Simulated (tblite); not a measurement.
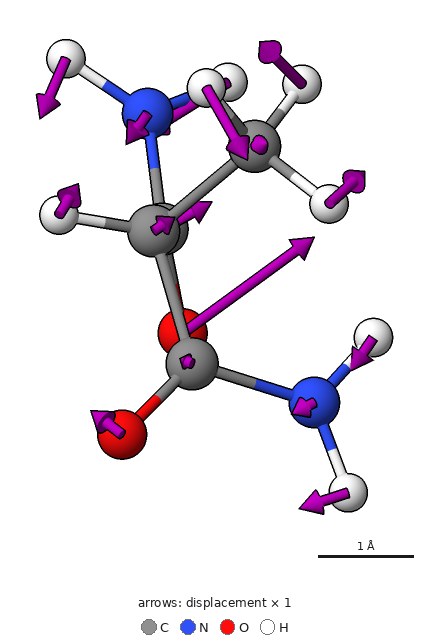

A relaxation of C4H8N2O2. The starting structure is drawn; purple arrows show the displacements, at their true length. The two geometries are superimposed by the best rigid fit.

The picture is a ball-and-stick view, seen from a free direction.

Theory: GFN2-xTB geometry optimisation, gas phase in tblite. 

Atoms of which element are displaced furthest, and by how much?

Answer. Oxygen: up to 1.74 Å, against 1.17 Å for hydrogen.

Describe the change and its energy.

Answer. An O atom moves most after the best rigid fit: 1.74 Å. By element the largest moves are O 1.74 Å, H 1.17 Å, C 0.61 Å, N 0.43 Å. Among the contacts that change: C–N 1.431 → 1.345 Å, C–O 1.283 → 1.216 Å, H–N 1.072 → 1.007 Å, C–N 1.407 → 1.347 Å. Bond angles that change, for instance: C–C–C 103.5° → 109.6°, C–C–H 115.0° → 109.7°, C–C–N 119.6° → 115.3°. Among other motions, groups turn about C–C by about 65°, C–N by about 60°, C–C by about 60°. Over 147 geometry steps the energy falls by 189.8 kJ/mol. Cost: 0.82 s on 1 thread of Arm Neoverse V1 (shared host).
